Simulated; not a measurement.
# Phonon sideband, S = 2.2

A model of a colour centre with displaced harmonic modes; the modes are chosen for illustration and stand for no material. The left panel shows one vibration and how strongly an electronic transition excites it, the right one the spectrum that follows, at 200 K and 600 K. The transition without any vibration lies at 4.182 eV (dashed).

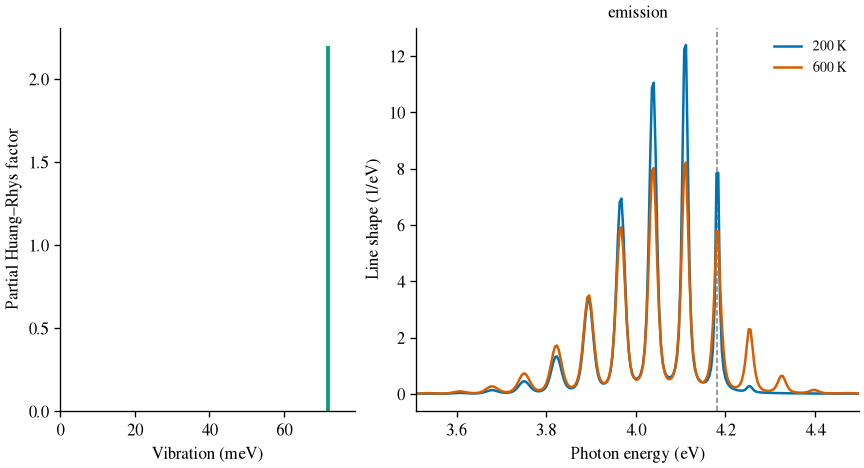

The Huang–Rhys factor is 2.20, the mean number of quanta that the transition leaves behind at low temperature, and the relaxation energy 0.16 eV. At absolute zero the zero-phonon line has a share exp(−2.20) = 0.11 of the line shape, before the factor of the photon energy that emission and absorption add; the rest makes the sideband.

Unless a measurement is named, the values are calculated.

Cost of the run (sum-sidebands (post-processing)): 1.1 s of wall time on 1 thread of Arm Neoverse N1, shared host.
